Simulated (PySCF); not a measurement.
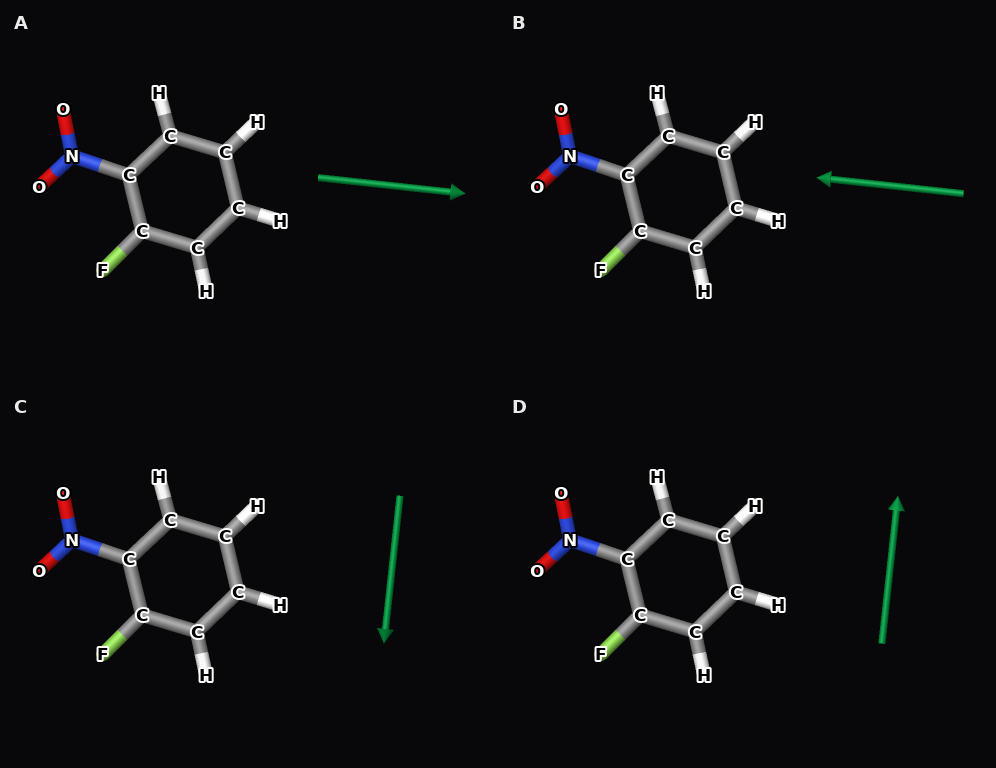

The same molecule four times, each with an arrow. The geometry was computed by an optimisation with GFN2-xTB. No frequency run is at hand to confirm it as a minimum. Level of theory: PBE0/def2-SVPD, gas phase (PySCF 2.14.0).

Which arrow points along the dipole moment, from the negative to the positive end?

Answer. A. The dipole moment is 5.35 D.

Time and hardware: the TDDFT PBE0/def2-SVPD run behind this (14 atoms in its input) needed 51 s of wall time on one thread (processor not recorded).
